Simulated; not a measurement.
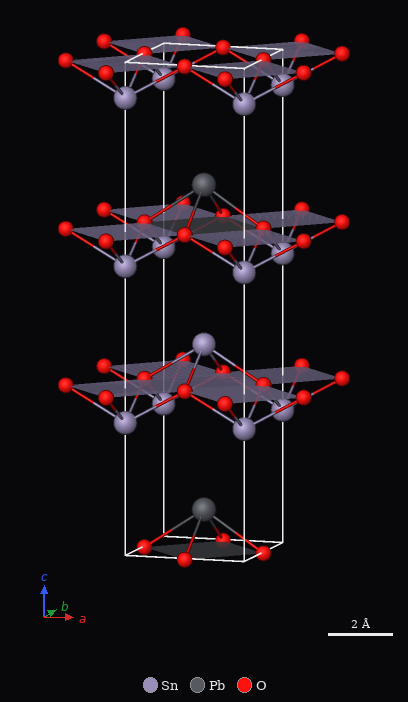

Fig. 1: The structure (polyhedral view of the cell of the calculation, seen slightly off an axis; polyhedra are completed across the faces of the cell).

**Single-point calculation, with input and output: Sn2PbO3**

The run: single-point calculation of Sn2PbO3 (P4mm, 12 atoms in the cell). Method and program: DFT, PBE, plane waves, PAW, no spin polarisation.

The structure was made by a generator, so it may or may not be a known phase.

## The input
```yaml
crystal:
  lattice:
    - [3.9199135655, 0.0, 0.0]
    - [0.0, 3.9199135655, 0.0]
    - [0.0, 0.0, 15.6629346899]
  atoms:
    - { symbol: Sn, position: [0.5, 0.5, 0.4148715942] }
    - { symbol: Sn, position: [0.0, 0.0, 0.2688529526] }
    - { symbol: Sn, position: [0.0, 0.0, 0.5863640514] }
    - { symbol: Sn, position: [0.0, 0.0, 0.9277652148] }
    - { symbol: Pb, position: [0.5, 0.5, 0.0798818435] }
    - { symbol: Pb, position: [0.5, 0.5, 0.7383187628] }
    - { symbol: O, position: [0.0, 0.5, 0.9973565487] }
    - { symbol: O, position: [0.0, 0.5, 0.3387338862] }
    - { symbol: O, position: [0.0, 0.5, 0.6558823555] }
    - { symbol: O, position: [0.5, 0.0, 0.9973565487] }
    - { symbol: O, position: [0.5, 0.0, 0.3387338862] }
    - { symbol: O, position: [0.5, 0.0, 0.6558823555] }
basis:
  ecutwfc: 420
kpoints:
  mp_grid: { grid: [8, 8, 2] }
hamiltonian:
  xc: pbe
scf:
  occupations: { method: cold, width: 0.025 }
output:
  forces: true
  eigenvalues: true
  stress: true
```

Run as:
```bash
dft run input.yaml --threads 1 --pin off --max-ram 2560MiB --backend cpu --events-out ev --progress --plain --runs-dir out
```

## The program's output
```
Engine: dft, x86_64-unknown-linux-gnu
Pseudopotentials: kind: paw
Pseudopotential: Sn, paw, valence charge 14, recommended cutoff 420 eV (normal), Sn.paw
Pseudopotential: Pb, paw, valence charge 14, recommended cutoff 420 eV (normal), Pb.paw
Pseudopotential: O, paw, valence charge 6, recommended cutoff 420 eV (normal), O.paw
Functional definition: PBE
  parameter kappa = 0.804
  parameter beta = 0.06672455060314922
  exchange = pbe_x(kappa = kappa, mu = beta*pi^2/3)
  correlation = pbe_c(beta = beta)
Crystal: 12 atoms, lattice volume = 240.672 Å³
Basis set: ecut = 420 eV, 4701 PW (Γ), exchange–correlation on 54×54×216 points (8 copies of the dense FFT grid, shifted against one another)
Bands: 72, of which v1, the nominal top of the filled ones, is band 60 counted from 1 (59 counted from 0)
Symmetry: 8 space group operations
Space group: P4mm (ITA 99), of the structure as read, at distance tolerance 6.2e-5 Å
k-points: 30 of 128
Non-local potential: Sn, projectors of the file, l = 0: 2, l = 1: 2, l = 2: 2, l = 3: 2
Non-local potential: Pb, projectors of the file, l = 0: 2, l = 1: 2, l = 2: 2, l = 3: 2
Non-local potential: O, projectors of the file, l = 0: 2, l = 1: 2, l = 2: 1
PAW form: soft (Blöchl's): semilocal exchange-correlation on the pseudo side does not see the compensation charge
PAW one-centre angular grid: Sn, 590 points (default); XC on 64 Gauss nodes
PAW one-centre angular grid: Pb, 590 points (default); XC on 64 Gauss nodes
PAW one-centre angular grid: O, 110 points (default); XC on 64 Gauss nodes
Initial density: superposition of atomic densities (neutral atoms: chi_scale 0, normalization atom), corrected by the library's trained network
Initial wavefunctions: pseudopotential atomic-orbital guess
Functional: x = pbe(κ = 0.804, μ = 0.2195149727645171), c = pbe(β = 0.06672455060314922)
SCF iter   1: F=—  HF=-51313.969435 eV  |F-HF|=—  |Δ(HF+E_count)|=         —  Δρ=1.90e-3  dr2=3.11e-2  ethr=1.77e-3  ⟨swp⟩=6.5  Hψ=8408  notcnv=0  defer=5
preconditioner: auto → Resta (q_TF=auto, 2.430 Å⁻¹)  ε∞=3.4  [insulator: Δε(μ)=0.896 eV  Ē_g=16.912 eV  σ=0.025 eV  W_gap=1.00  n_scr=68 (ndim 8)  ℏωp=26.2 eV  f_vac=0.050  D(μ)=0.00/eV (n_scr^D=0)  ε∞_Penn≈3.4]
SCF iter   2: F=—  HF=-51313.968564 eV  |F-HF|=—  |Δ(HF+E_count)|=   8.71e-4  S|Δr|=    0.00e0  Δρ=1.49e-3  dr2=4.34e-3  ethr=2.59e-5  ⟨swp⟩=2.3  Hψ=3776  notcnv=0  defer=171
SCF iter   3: F=—  HF=-51313.968871 eV  |F-HF|=—  |Δ(HF+E_count)|=   3.07e-4  S|Δr|=    0.00e0  Δρ=7.33e-4  dr2=1.55e-3  ethr=3.62e-6  ⟨swp⟩=2.0  Hψ=3237  notcnv=0  defer=81
automatic band count: iteration 3 solves 69 bands in place of 72: the levels show a gap, and the empty bands left out lie too high to hold charge; the band table lists the bands solved (type scf.n_extra_bands for more)
SCF iter   4: F=—  HF=-51313.969133 eV  |F-HF|=—  |Δ(HF+E_count)|=   2.62e-4  S|Δr|=    0.00e0  Δρ=2.67e-4  dr2=1.95e-4  ethr=1.29e-6  ⟨swp⟩=2.0  Hψ=2632  notcnv=0  defer=81
SCF iter   5: F=—  HF=-51313.969214 eV  |F-HF|=—  |Δ(HF+E_count)|=   8.08e-5  S|Δr|=    0.00e0  Δρ=6.83e-5  dr2=1.54e-5  ethr=1.63e-7  ⟨swp⟩=2.0  Hψ=3377  notcnv=0  defer=81
SCF iter   6: F=—  HF=-51313.969484 eV  |F-HF|=—  |Δ(HF+E_count)|=   2.70e-4  S|Δr|=    0.00e0  Δρ=4.58e-5  dr2=5.97e-6  ethr=1.28e-8  ⟨swp⟩=2.0  Hψ=2840  notcnv=0  defer=81
SCF iter   7: F=—  HF=-51313.969484 eV  |F-HF|=—  |Δ(HF+E_count)|=   8.92e-7  S|Δr|=    0.00e0  Δρ=2.40e-5  dr2=1.55e-6  ethr=4.98e-9  ⟨swp⟩=2.0  Hψ=3170  notcnv=0  defer=81
SCF iter   8: F=—  HF=-51313.969485 eV  |F-HF|=—  |Δ(HF+E_count)|=   9.37e-8  S|Δr|=    0.00e0  Δρ=5.43e-6  dr2=1.01e-7  ethr=1.30e-9  ⟨swp⟩=2.0  Hψ=2654  notcnv=0  defer=81
SCF iter   9: F=-51313.969485 eV  HF=-51313.969485 eV  |F-HF|=2.39e-8  |Δ(HF+E_count)|=   9.48e-8  S|Δr|=    0.00e0  Δρ=4.36e-6  dr2=4.63e-8  ethr=8.33e-11  ⟨swp⟩=10.2  Hψ=7838  notcnv=0
SCF 1 converged in 9 iterations: F = -51313.969485 eV  dr2 = 4.63e-8
  greatest PAW one-centre occupation: 0.993 electrons in one spin orbital (limit 2), on the Sn atom at site 1 (counted from 0), in its partial waves of l = 2
SCF converged after 9 iterations
Stability not checked: this state was not tested for a lower state beside it, because cold or Methfessel-Paxton smearing, or corrected tetrahedra, fill the levels in a way that the test cannot read (fill_not_monotonic; see scf.lower_state_search)
Free energy (F): -51313.969485 eV
Harris-Foulkes:  -51313.969485 eV  (|F-HF|=2.39e-8)
Internal energy: -51313.969485 eV  (E = F + TS)
E sigma→0 (E₀):  -51313.969485 eV
Fermi energy:    8.620130 eV
Step filling:    the computed levels leave a gap of 0.8491 eV = 34.0 smearing widths at the electron count; against every level under it full and every level over it empty, smearing changes F+E_penalty+E_count by -1.35e-130 meV and its σ→0 estimate by -1.19e-126 meV
--- Per-component energies (eV) ---
  E_band       = -605.616101
  E_kinetic    = 2368.521331
  E_local      = -9431.727447  (includes V_loc(G=0)·N_el)
  E_nonlocal   = 861.559874
  E_hartree    = 4555.260101
  E_xc         = -2412.599161
  E_vxc        = -1210.978197  (∫ρ·V_xc dr)
  E_paw        = -38304.515271  (= ΣΔE_a)
  E_vpaw       = -2303.517773  (= ΣTr[D̂ρ^β])
  E_aug_tail   = 0.014399  (compensation charges beyond the density's cutoff)
  E_ewald      = -8950.483313
  E_smearing   = 0.000000  (= −TS)
  E_closure    = 0.000000  (closes the sum)
  Σ components = -51313.969485   (vs F -51313.969485, Δ=0.00e0)
--- Forces (eV/Å), atoms counted from 1 ---
  atom   1  Sn    -0.00000000     0.00000000     0.00910222
  atom   2  Sn     0.00000000     0.00000000     0.00469982
  atom   3  Sn     0.00000000     0.00000000     0.00697929
  atom   4  Sn     0.00000000     0.00000000     0.00455483
  atom   5  Pb     0.00000000     0.00000000    -0.00132212
  atom   6  Pb     0.00000000     0.00000000    -0.00311650
  atom   7  O      0.00000000     0.00000000    -0.00110798
  atom   8  O     -0.00000000     0.00000000    -0.00730202
  atom   9  O      0.00000000     0.00000000    -0.00201237
  atom  10  O      0.00000000     0.00000000    -0.00110798
  atom  11  O      0.00000000     0.00000000    -0.00730202
  atom  12  O      0.00000000     0.00000000    -0.00201237
  max |Σ_I F_I| component: 5.28e-5 eV/Å
--- Stress (GPa, compression-positive) ---
       -0.008395       0.000000       0.000000
        0.000000      -0.008395       0.000000
        0.000000       0.000000       0.018279
  P = ⅓ Tr σ = 0.0005 GPa (0.005 kbar)
--- Band table (eV; the first three rows and the last of 30) ---
  k-point 0: bands = ["-13.4762", "-13.1500", "-13.1500", "-13.1362", "-13.1348", "-13.0890", "-13.0775", "-12.9782", "-12.9642", "-12.9642", "-12.9587", "-12.8324", "-12.8324", "-12.8257", "-12.8198", "-12.8025", "-12.5483", "-12.5483", "-12.5425", "-12.5327", "-11.2374", "-10.9337", "-10.6378", "-9.6747", "-9.3783", "-9.0200", "-8.4350", "-8.4350", "-8.4092", "-8.3874", "-8.1330", "-8.1330", "-8.1065", "-8.0854", "-7.6018", "-7.2992", "-0.3596", "-0.0434", "0.7105", "2.1506", "2.5634", "2.5634", "3.0657", "3.0657", "3.3619", "3.3619", "3.4254", "4.0118", "5.1668", "5.3642", "5.3642", "5.5734", "5.8167", "5.8167", "5.8723", "6.1127", "6.1127", "7.0498", "7.1324", "8.1628", "9.7249", "9.9932", "10.1839", "11.9199", "11.9199", "12.1786", "12.1786", "12.1875", "12.4190"]
  k-point 1: bands = ["-13.4762", "-13.1500", "-13.1500", "-13.1362", "-13.1348", "-13.0890", "-13.0775", "-12.9782", "-12.9642", "-12.9642", "-12.9587", "-12.8324", "-12.8324", "-12.8257", "-12.8198", "-12.8025", "-12.5483", "-12.5483", "-12.5425", "-12.5327", "-11.2374", "-10.9337", "-10.6378", "-9.6747", "-9.3783", "-9.0201", "-8.4350", "-8.4350", "-8.4093", "-8.3874", "-8.1330", "-8.1330", "-8.1065", "-8.0854", "-7.6018", "-7.2992", "-0.4110", "0.1262", "0.5152", "2.5633", "2.5633", "2.6201", "2.7619", "3.0653", "3.0653", "3.3618", "3.3618", "4.3668", "5.1665", "5.3641", "5.3641", "5.5731", "5.8165", "5.8165", "5.8720", "6.1126", "6.1126", "6.5749", "7.6795", "8.0217", "9.7257", "9.9935", "10.1495", "11.8051", "11.8051", "12.0967", "12.4862", "12.6024", "12.6024"]
  k-point 2: bands = ["-13.4679", "-13.1710", "-13.1501", "-13.1384", "-13.1256", "-13.0801", "-13.0700", "-12.9898", "-12.9790", "-12.9640", "-12.9510", "-12.8586", "-12.8322", "-12.8215", "-12.8136", "-12.7937", "-12.5745", "-12.5481", "-12.5344", "-12.5303", "-11.1349", "-10.8665", "-10.5707", "-9.6993", "-9.4030", "-9.0880", "-8.4341", "-8.4179", "-8.4046", "-8.3921", "-8.1321", "-8.1159", "-8.1018", "-8.0901", "-7.6238", "-7.3212", "-0.3031", "0.0141", "0.6921", "2.1124", "2.5429", "2.6551", "2.9963", "3.1547", "3.1789", "3.3505", "3.4508", "3.7560", "4.9944", "5.2389", "5.3304", "5.4642", "5.6572", "5.6999", "5.8198", "5.9960", "6.0614", "7.1519", "7.2768", "8.1777", "10.0632", "10.3171", "10.6014", "11.0095", "11.2187", "12.0621", "12.2219", "12.3232", "12.7705"]
  k-point 29: bands = ["-13.3850", "-13.3850", "-13.1623", "-13.1432", "-13.0935", "-13.0024", "-12.9889", "-12.9889", "-12.9847", "-12.9847", "-12.9764", "-12.9289", "-12.8463", "-12.8315", "-12.7828", "-12.6997", "-12.6997", "-12.5593", "-12.5453", "-12.4997", "-10.0790", "-10.0790", "-9.8349", "-9.8349", "-9.7821", "-9.7821", "-8.4656", "-8.3774", "-8.3501", "-8.1638", "-8.0756", "-8.0473", "-7.8835", "-7.8835", "-7.5812", "-7.5812", "-0.5345", "-0.3780", "-0.2358", "-0.0396", "-0.0326", "0.2591", "3.4713", "3.4713", "3.7872", "3.7872", "4.0901", "4.0901", "5.2662", "5.6349", "5.9452", "6.0682", "6.1959", "6.2620", "6.2658", "6.5564", "6.5685", "6.6268", "6.8670", "6.8793", "9.2635", "9.2635", "9.4644", "9.4644", "11.0793", "11.0793", "11.9781", "11.9781", "12.6701"]
```

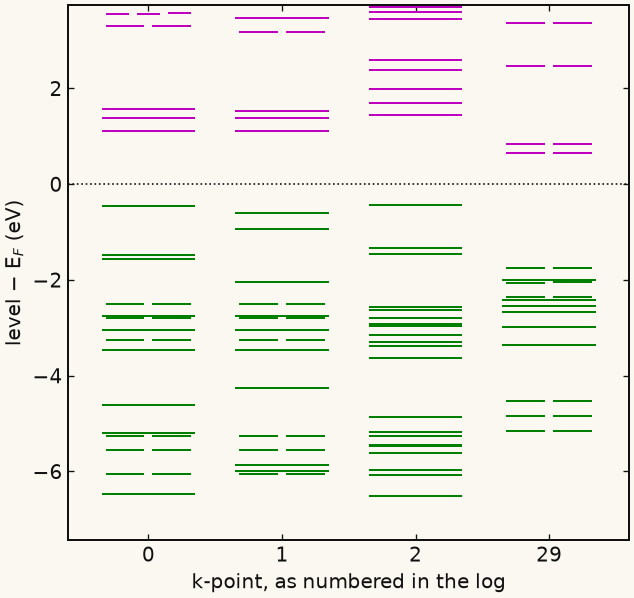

Fig. 2: Kohn–Sham levels near the Fermi level (dotted) at the few k-points that the log prints; levels within 0.02 eV of each other stand side by side. Among these points the highest filled and lowest empty levels are 1.09 eV apart; the gap on the full mesh, 0.85 eV, has an edge at a point that isn't printed.

## Key numbers

- outcome: converged
- space group (tolerance 0.01 Å): P4mm (99)
- electrons treated: 120
- free energy: −51313.9695 eV
- Fermi energy: 8.620 eV
- gap on the k-point mesh: 0.85 eV
- pressure: 0.00 GPa
- largest force (length of the vector): 0.009 eV/Å
- hardware: 1 thread of AMD EPYC (Zen 5), 24 GiB of memory available, shared host
- wall time: 15 s
- peak memory: 0.71 GiB

Settings chosen away from the usual ones: scf.occupations.method set to cold (from gaussian); scf.occupations.width set to 0.025 (from 0.02). Spin–orbit coupling is left out, which matters for Pb.
